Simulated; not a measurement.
BN$_{2}$H$_{5}$O: molecular dynamics (part 1 of 4)

BN$_{2}$H$_{5}$O, computed with RKS PBE-D4/def2-SVP.

It belongs to a series of runs on one base structure; here: dynamics from the start. Figures and captions count atoms from 1; the log counts them from 0 in places.

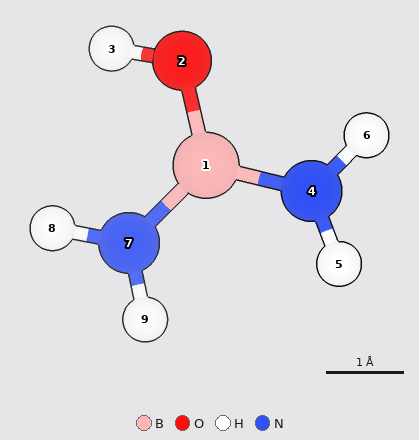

Figure 1. The starting structure (ball-and-stick view, seen at a tilt; atoms are numbered from 1 in the order of the input). Bond lengths as drawn: B–N 1.43 to 1.44 Å, B–O 1.39 Å, H–N 1.02 Å and H–O 0.97 Å.

The input:
```yaml
crystal:
  periodic: [false, false, false]
  atoms:
    - { symbol: B, position_ang: [-0.023487, -0.017552, -0.05414] }
    - { symbol: O, position_ang: [0.027763, -0.021759, 1.338927] }
    - { symbol: H, position_ang: [-0.856931, 0.034954, 1.733244] }
    - { symbol: "N", position_ang: [1.224716, 0.09609, -0.735304] }
    - { symbol: H, position_ang: [1.338351, 0.058214, -1.744124] }
    - { symbol: H, position_ang: [2.088108, 0.258375, -0.222205] }
    - { symbol: "N", position_ang: [-1.271404, -0.095446, -0.764135] }
    - { symbol: H, position_ang: [-2.124977, -0.436084, -0.325224] }
    - { symbol: H, position_ang: [-1.31164, -0.158193, -1.779939] }
basis:
  gaussian: { orbitals: def2-SVP }
hamiltonian:
  xc: pbe
  dispersion: d4
md:
  timestep: 1.0
  n_steps: 300
  ensemble: nvt_langevin
  temperature: 300.0
  initial_velocities: maxwell_boltzmann
  seed: 363106
  friction: 0.05
```

Hardware: 1 thread of Arm Neoverse V1, 24 GiB of memory available, shared host.

Command:
```bash
dft run input.yaml --threads 1 --pin off --max-ram 2048MiB --backend cpu --events-out ev --progress --plain --runs-dir out
```

Log:
```
Engine: dft, aarch64-unknown-linux-gnu
Functional definition: PBE
  parameter kappa = 0.804
  parameter beta = 0.06672455060314922
  exchange = pbe_x(kappa = kappa, mu = beta*pi^2/3)
  correlation = pbe_c(beta = beta)
931 factors; their error is unknown
mean field evaluation 1: about -5762.1498 eV, gradient 8.8e1 eV
mean field evaluation 2: about -5736.8308 eV, gradient 1.4e2 eV
mean field evaluation 4: about -5777.0064 eV, gradient 8.1e0 eV
mean field evaluation 8: about -5777.1349 eV, gradient 1.3e-1 eV
mean field evaluation 16: about -5777.0982 eV, gradient 3.4e-5 eV
mean field -5777.09820623 eV, -212.3044432212 hartree, gradient 3.4e-5 eV, S^2 0.000000; 0 other end points of the search recorded, 0 dependent functions left out
the calculation of the forces begins
reference -5777.09823992 eV, -212.3044444593 hartree; 16, 16 occupied and 65, 65 virtual orbitals, 931 factors
md step     0: t =     0.00 fs  T =   266.7 K  F+E_penalty+E_count = -5777.21985942 eV  E_kin = 0.310224 eV  (26 SCF iters)
these checks for a lower state are left out or cut short: starts, cluster_reference, orbital_swaps, neighbouring_geometries, increment
931 factors; their error is unknown
mean field -5777.05273960 eV, -212.3027723534 hartree, gradient 2.0e-5 eV, S^2 0.000000; 0 other end points of the search recorded, 0 dependent functions left out
the calculation of the forces begins
reference -5777.05277323 eV, -212.3027735892 hartree; 16, 16 occupied and 65, 65 virtual orbitals, 931 factors
md step     1: t =     1.00 fs  T =   267.2 K  F+E_penalty+E_count = -5777.17426118 eV  E_kin = 0.310894 eV  (28 SCF iters, 3 dispersion substeps)
[... from here on the SCF iterations and repeated set-up lines of each step are left out, up to the last step ...]
md step     2: t =     2.00 fs  T =   233.4 K  F+E_penalty+E_count = -5777.11503476 eV  E_kin = 0.271573 eV  (28 SCF iters, 3 dispersion substeps)
md step     3: t =     3.00 fs  T =   239.4 K  F+E_penalty+E_count = -5777.11205031 eV  E_kin = 0.278538 eV  (28 SCF iters, 3 dispersion substeps)
md step     4: t =     4.00 fs  T =   187.5 K  F+E_penalty+E_count = -5777.10873794 eV  E_kin = 0.218127 eV  (28 SCF iters, 3 dispersion substeps)
md step     5: t =     5.00 fs  T =    98.3 K  F+E_penalty+E_count = -5777.06537204 eV  E_kin = 0.114299 eV  (27 SCF iters, 3 dispersion substeps)
md step     6: t =     6.00 fs  T =    65.0 K  F+E_penalty+E_count = -5777.02766083 eV  E_kin = 0.075618 eV  (29 SCF iters, 3 dispersion substeps)
md step     7: t =     7.00 fs  T =    87.7 K  F+E_penalty+E_count = -5777.00870077 eV  E_kin = 0.102070 eV  (28 SCF iters, 3 dispersion substeps)
md step     8: t =     8.00 fs  T =    99.6 K  F+E_penalty+E_count = -5777.00679877 eV  E_kin = 0.115818 eV  (28 SCF iters, 3 dispersion substeps)
md step     9: t =     9.00 fs  T =   136.0 K  F+E_penalty+E_count = -5777.01481888 eV  E_kin = 0.158191 eV  (28 SCF iters, 3 dispersion substeps)
md step    10: t =    10.00 fs  T =   116.5 K  F+E_penalty+E_count = -5777.01178618 eV  E_kin = 0.135556 eV  (28 SCF iters, 3 dispersion substeps)
md step    11: t =    11.00 fs  T =   138.7 K  F+E_penalty+E_count = -5777.02027653 eV  E_kin = 0.161381 eV  (27 SCF iters, 3 dispersion substeps)
md step    12: t =    12.00 fs  T =   165.5 K  F+E_penalty+E_count = -5777.02910630 eV  E_kin = 0.192528 eV  (28 SCF iters, 3 dispersion substeps)
md step    13: t =    13.00 fs  T =   158.0 K  F+E_penalty+E_count = -5777.02924068 eV  E_kin = 0.183805 eV  (28 SCF iters, 3 dispersion substeps)
md step    14: t =    14.00 fs  T =   187.6 K  F+E_penalty+E_count = -5777.03431347 eV  E_kin = 0.218200 eV  (28 SCF iters, 3 dispersion substeps)
md step    15: t =    15.00 fs  T =   200.8 K  F+E_penalty+E_count = -5777.06513126 eV  E_kin = 0.233543 eV  (28 SCF iters, 3 dispersion substeps)
md step    16: t =    16.00 fs  T =   257.4 K  F+E_penalty+E_count = -5777.08391842 eV  E_kin = 0.299432 eV  (28 SCF iters, 3 dispersion substeps)
md step    17: t =    17.00 fs  T =   191.9 K  F+E_penalty+E_count = -5777.06521935 eV  E_kin = 0.223264 eV  (27 SCF iters, 3 dispersion substeps)
md step    18: t =    18.00 fs  T =   159.9 K  F+E_penalty+E_count = -5777.02789494 eV  E_kin = 0.185980 eV  (27 SCF iters, 3 dispersion substeps)
md step    19: t =    19.00 fs  T =   149.8 K  F+E_penalty+E_count = -5777.01340462 eV  E_kin = 0.174245 eV  (27 SCF iters, 3 dispersion substeps)
md step    20: t =    20.00 fs  T =   190.0 K  F+E_penalty+E_count = -5777.04650568 eV  E_kin = 0.220980 eV  (28 SCF iters, 3 dispersion substeps)
md step    21: t =    21.00 fs  T =   225.3 K  F+E_penalty+E_count = -5777.08470864 eV  E_kin = 0.262109 eV  (28 SCF iters, 3 dispersion substeps)
md step    22: t =    22.00 fs  T =   204.7 K  F+E_penalty+E_count = -5777.06430729 eV  E_kin = 0.238192 eV  (28 SCF iters, 3 dispersion substeps)
md step    23: t =    23.00 fs  T =   221.0 K  F+E_penalty+E_count = -5777.02902301 eV  E_kin = 0.257094 eV  (28 SCF iters, 3 dispersion substeps)
md step    24: t =    24.00 fs  T =   250.1 K  F+E_penalty+E_count = -5777.07229706 eV  E_kin = 0.290986 eV  (28 SCF iters, 3 dispersion substeps)
md step    25: t =    25.00 fs  T =   270.3 K  F+E_penalty+E_count = -5777.10815046 eV  E_kin = 0.314483 eV  (28 SCF iters, 3 dispersion substeps)
md step    26: t =    26.00 fs  T =   272.3 K  F+E_penalty+E_count = -5777.09359805 eV  E_kin = 0.316835 eV  (28 SCF iters, 3 dispersion substeps)
md step    27: t =    27.00 fs  T =   310.8 K  F+E_penalty+E_count = -5777.05922009 eV  E_kin = 0.361594 eV  (28 SCF iters, 3 dispersion substeps)
md step    28: t =    28.00 fs  T =   295.5 K  F+E_penalty+E_count = -5777.03634504 eV  E_kin = 0.343735 eV  (28 SCF iters, 3 dispersion substeps)
md step    29: t =    29.00 fs  T =   327.1 K  F+E_penalty+E_count = -5777.02273290 eV  E_kin = 0.380524 eV  (28 SCF iters, 3 dispersion substeps)
md step    30: t =    30.00 fs  T =   323.6 K  F+E_penalty+E_count = -5776.99646951 eV  E_kin = 0.376498 eV  (29 SCF iters, 3 dispersion substeps)
md step    31: t =    31.00 fs  T =   253.8 K  F+E_penalty+E_count = -5776.94546866 eV  E_kin = 0.295267 eV  (29 SCF iters, 3 dispersion substeps)
md step    32: t =    32.00 fs  T =   227.9 K  F+E_penalty+E_count = -5776.90443453 eV  E_kin = 0.265112 eV  (29 SCF iters, 3 dispersion substeps)
md step    33: t =    33.00 fs  T =   167.2 K  F+E_penalty+E_count = -5776.89541791 eV  E_kin = 0.194530 eV  (29 SCF iters, 3 dispersion substeps)
md step    34: t =    34.00 fs  T =   169.6 K  F+E_penalty+E_count = -5776.88459550 eV  E_kin = 0.197311 eV  (29 SCF iters, 3 dispersion substeps)
md step    35: t =    35.00 fs  T =   171.2 K  F+E_penalty+E_count = -5776.86485781 eV  E_kin = 0.199110 eV  (30 SCF iters, 3 dispersion substeps)
md step    36: t =    36.00 fs  T =   201.3 K  F+E_penalty+E_count = -5776.85973922 eV  E_kin = 0.234223 eV  (28 SCF iters, 3 dispersion substeps)
md step    37: t =    37.00 fs  T =   223.8 K  F+E_penalty+E_count = -5776.85277073 eV  E_kin = 0.260384 eV  (28 SCF iters, 3 dispersion substeps)
md step    38: t =    38.00 fs  T =   203.1 K  F+E_penalty+E_count = -5776.83969619 eV  E_kin = 0.236321 eV  (28 SCF iters, 3 dispersion substeps)
md step    39: t =    39.00 fs  T =   176.0 K  F+E_penalty+E_count = -5776.84319959 eV  E_kin = 0.204770 eV  (29 SCF iters, 3 dispersion substeps)
md step    40: t =    40.00 fs  T =   221.1 K  F+E_penalty+E_count = -5776.86656748 eV  E_kin = 0.257197 eV  (28 SCF iters, 3 dispersion substeps)
md step    41: t =    41.00 fs  T =   262.2 K  F+E_penalty+E_count = -5776.92381595 eV  E_kin = 0.305063 eV  (28 SCF iters, 3 dispersion substeps)
md step    42: t =    42.00 fs  T =   284.4 K  F+E_penalty+E_count = -5776.98913154 eV  E_kin = 0.330894 eV  (29 SCF iters, 3 dispersion substeps)
md step    43: t =    43.00 fs  T =   320.0 K  F+E_penalty+E_count = -5777.04374593 eV  E_kin = 0.372293 eV  (28 SCF iters, 3 dispersion substeps)
md step    44: t =    44.00 fs  T =   421.5 K  F+E_penalty+E_count = -5777.07671043 eV  E_kin = 0.490328 eV  (29 SCF iters, 3 dispersion substeps)
md step    45: t =    45.00 fs  T =   431.4 K  F+E_penalty+E_count = -5777.09536404 eV  E_kin = 0.501905 eV  (28 SCF iters, 3 dispersion substeps)
md step    46: t =    46.00 fs  T =   380.1 K  F+E_penalty+E_count = -5777.11150236 eV  E_kin = 0.442145 eV  (28 SCF iters, 3 dispersion substeps)
md step    47: t =    47.00 fs  T =   355.6 K  F+E_penalty+E_count = -5777.13282001 eV  E_kin = 0.413671 eV  (28 SCF iters, 3 dispersion substeps)
md step    48: t =    48.00 fs  T =   326.1 K  F+E_penalty+E_count = -5777.13767135 eV  E_kin = 0.379308 eV  (28 SCF iters, 3 dispersion substeps)
md step    49: t =    49.00 fs  T =   324.1 K  F+E_penalty+E_count = -5777.11104559 eV  E_kin = 0.377078 eV  (28 SCF iters, 3 dispersion substeps)
md step    50: t =    50.00 fs  T =   342.9 K  F+E_penalty+E_count = -5777.06825262 eV  E_kin = 0.398863 eV  (28 SCF iters, 3 dispersion substeps)
md step    51: t =    51.00 fs  T =   348.2 K  F+E_penalty+E_count = -5777.04842653 eV  E_kin = 0.405024 eV  (28 SCF iters, 3 dispersion substeps)
md step    52: t =    52.00 fs  T =   338.7 K  F+E_penalty+E_count = -5777.03610621 eV  E_kin = 0.394039 eV  (28 SCF iters, 3 dispersion substeps)
md step    53: t =    53.00 fs  T =   365.9 K  F+E_penalty+E_count = -5776.98389417 eV  E_kin = 0.425674 eV  (28 SCF iters, 3 dispersion substeps)
md step    54: t =    54.00 fs  T =   326.7 K  F+E_penalty+E_count = -5776.90907966 eV  E_kin = 0.380012 eV  (28 SCF iters, 3 dispersion substeps)
md step    55: t =    55.00 fs  T =   328.7 K  F+E_penalty+E_count = -5776.86841666 eV  E_kin = 0.382353 eV  (27 SCF iters, 3 dispersion substeps)
md step    56: t =    56.00 fs  T =   315.6 K  F+E_penalty+E_count = -5776.85981864 eV  E_kin = 0.367163 eV  (28 SCF iters, 3 dispersion substeps)
md step    57: t =    57.00 fs  T =   352.3 K  F+E_penalty+E_count = -5776.84190867 eV  E_kin = 0.409900 eV  (28 SCF iters, 3 dispersion substeps)
md step    58: t =    58.00 fs  T =   377.2 K  F+E_penalty+E_count = -5776.81440603 eV  E_kin = 0.438774 eV  (27 SCF iters, 3 dispersion substeps)
md step    59: t =    59.00 fs  T =   409.5 K  F+E_penalty+E_count = -5776.79300842 eV  E_kin = 0.476418 eV  (28 SCF iters, 3 dispersion substeps)
md step    60: t =    60.00 fs  T =   294.7 K  F+E_penalty+E_count = -5776.80604287 eV  E_kin = 0.342812 eV  (27 SCF iters, 3 dispersion substeps)
md step    61: t =    61.00 fs  T =   323.2 K  F+E_penalty+E_count = -5776.86627010 eV  E_kin = 0.376026 eV  (27 SCF iters, 3 dispersion substeps)
md step    62: t =    62.00 fs  T =   355.9 K  F+E_penalty+E_count = -5776.89947963 eV  E_kin = 0.414014 eV  (28 SCF iters, 3 dispersion substeps)
md step    63: t =    63.00 fs  T =   345.9 K  F+E_penalty+E_count = -5776.89770601 eV  E_kin = 0.402404 eV  (27 SCF iters, 3 dispersion substeps)
md step    64: t =    64.00 fs  T =   334.0 K  F+E_penalty+E_count = -5776.90166585 eV  E_kin = 0.388574 eV  (28 SCF iters, 3 dispersion substeps)
md step    65: t =    65.00 fs  T =   325.3 K  F+E_penalty+E_count = -5776.91558443 eV  E_kin = 0.378470 eV  (28 SCF iters, 3 dispersion substeps)
md step    66: t =    66.00 fs  T =   284.3 K  F+E_penalty+E_count = -5776.92953460 eV  E_kin = 0.330700 eV  (28 SCF iters, 3 dispersion substeps)
md step    67: t =    67.00 fs  T =   240.6 K  F+E_penalty+E_count = -5776.93065598 eV  E_kin = 0.279909 eV  (28 SCF iters, 3 dispersion substeps)
md step    68: t =    68.00 fs  T =   231.0 K  F+E_penalty+E_count = -5776.93612208 eV  E_kin = 0.268745 eV  (29 SCF iters, 3 dispersion substeps)
md step    69: t =    69.00 fs  T =   235.7 K  F+E_penalty+E_count = -5776.95366654 eV  E_kin = 0.274175 eV  (28 SCF iters, 3 dispersion substeps)
md step    70: t =    70.00 fs  T =   235.7 K  F+E_penalty+E_count = -5776.97274053 eV  E_kin = 0.274169 eV  (28 SCF iters, 3 dispersion substeps)
md step    71: t =    71.00 fs  T =   267.8 K  F+E_penalty+E_count = -5777.00172744 eV  E_kin = 0.311486 eV  (28 SCF iters, 3 dispersion substeps)
md step    72: t =    72.00 fs  T =   285.5 K  F+E_penalty+E_count = -5777.02339449 eV  E_kin = 0.332083 eV  (28 SCF iters, 3 dispersion substeps)
md step    73: t =    73.00 fs  T =   259.9 K  F+E_penalty+E_count = -5777.03295089 eV  E_kin = 0.302402 eV  (28 SCF iters, 3 dispersion substeps)
md step    74: t =    74.00 fs  T =   227.1 K  F+E_penalty+E_count = -5777.02270010 eV  E_kin = 0.264160 eV  (28 SCF iters, 3 dispersion substeps)
md step    75: t =    75.00 fs  T =   194.5 K  F+E_penalty+E_count = -5776.99372636 eV  E_kin = 0.226219 eV  (29 SCF iters, 3 dispersion substeps)
md step    76: t =    76.00 fs  T =   206.0 K  F+E_penalty+E_count = -5776.99132571 eV  E_kin = 0.239598 eV  (29 SCF iters, 3 dispersion substeps)
md step    77: t =    77.00 fs  T =   260.0 K  F+E_penalty+E_count = -5777.00941741 eV  E_kin = 0.302419 eV  (28 SCF iters, 3 dispersion substeps)
md step    78: t =    78.00 fs  T =   191.3 K  F+E_penalty+E_count = -5776.99272690 eV  E_kin = 0.222565 eV  (27 SCF iters, 3 dispersion substeps)
md step    79: t =    79.00 fs  T =   195.8 K  F+E_penalty+E_count = -5776.96233806 eV  E_kin = 0.227838 eV  (28 SCF iters, 3 dispersion substeps)
md step    80: t =    80.00 fs  T =   211.6 K  F+E_penalty+E_count = -5776.96001939 eV  E_kin = 0.246144 eV  (28 SCF iters, 3 dispersion substeps)
md step    81: t =    81.00 fs  T =   196.6 K  F+E_penalty+E_count = -5776.97490687 eV  E_kin = 0.228754 eV  (28 SCF iters, 3 dispersion substeps)
md step    82: t =    82.00 fs  T =   249.8 K  F+E_penalty+E_count = -5777.00316006 eV  E_kin = 0.290603 eV  (27 SCF iters, 3 dispersion substeps)
md step    83: t =    83.00 fs  T =   287.6 K  F+E_penalty+E_count = -5777.02096031 eV  E_kin = 0.334581 eV  (27 SCF iters, 3 dispersion substeps)
md step    84: t =    84.00 fs  T =   259.9 K  F+E_penalty+E_count = -5776.99367500 eV  E_kin = 0.302391 eV  (28 SCF iters, 3 dispersion substeps)
md step    85: t =    85.00 fs  T =   231.7 K  F+E_penalty+E_count = -5776.94786194 eV  E_kin = 0.269530 eV  (28 SCF iters, 3 dispersion substeps)
md step    86: t =    86.00 fs  T =   174.2 K  F+E_penalty+E_count = -5776.92855472 eV  E_kin = 0.202691 eV  (28 SCF iters, 3 dispersion substeps)
md step    87: t =    87.00 fs  T =   112.7 K  F+E_penalty+E_count = -5776.92918168 eV  E_kin = 0.131074 eV  (27 SCF iters, 3 dispersion substeps)
md step    88: t =    88.00 fs  T =   134.3 K  F+E_penalty+E_count = -5776.92674049 eV  E_kin = 0.156193 eV  (27 SCF iters, 3 dispersion substeps)
md step    89: t =    89.00 fs  T =   134.8 K  F+E_penalty+E_count = -5776.91305778 eV  E_kin = 0.156849 eV  (28 SCF iters, 3 dispersion substeps)
md step    90: t =    90.00 fs  T =   140.9 K  F+E_penalty+E_count = -5776.91094086 eV  E_kin = 0.163968 eV  (28 SCF iters, 3 dispersion substeps)
md step    91: t =    91.00 fs  T =   125.7 K  F+E_penalty+E_count = -5776.92360782 eV  E_kin = 0.146290 eV  (28 SCF iters, 3 dispersion substeps)
md step    92: t =    92.00 fs  T =   139.8 K  F+E_penalty+E_count = -5776.94770121 eV  E_kin = 0.162646 eV  (28 SCF iters, 3 dispersion substeps)
md step    93: t =    93.00 fs  T =   152.4 K  F+E_penalty+E_count = -5776.97127719 eV  E_kin = 0.177328 eV  (28 SCF iters, 3 dispersion substeps)
md step    94: t =    94.00 fs  T =   166.8 K  F+E_penalty+E_count = -5776.98805918 eV  E_kin = 0.194017 eV  (28 SCF iters, 3 dispersion substeps)
md step    95: t =    95.00 fs  T =   217.0 K  F+E_penalty+E_count = -5777.00922448 eV  E_kin = 0.252441 eV  (28 SCF iters, 3 dispersion substeps)
md step    96: t =    96.00 fs  T =   216.2 K  F+E_penalty+E_count = -5777.00954636 eV  E_kin = 0.251457 eV  (27 SCF iters, 3 dispersion substeps)
md step    97: t =    97.00 fs  T =   240.4 K  F+E_penalty+E_count = -5776.99409761 eV  E_kin = 0.279709 eV  (28 SCF iters, 3 dispersion substeps)
md step    98: t =    98.00 fs  T =   250.9 K  F+E_penalty+E_count = -5777.02597228 eV  E_kin = 0.291826 eV  (26 SCF iters, 3 dispersion substeps)
md step    99: t =    99.00 fs  T =   254.0 K  F+E_penalty+E_count = -5777.06535752 eV  E_kin = 0.295476 eV  (27 SCF iters, 3 dispersion substeps)
md step   100: t =   100.00 fs  T =   292.2 K  F+E_penalty+E_count = -5777.08013389 eV  E_kin = 0.339920 eV  (27 SCF iters, 3 dispersion substeps)
```

Time and hardware: the PBE-D4/def2-SVP dynamics run behind this (9 atoms in its input) took 10 min on one thread of Arm Neoverse V1. The machine was shared, and the program was a development build.
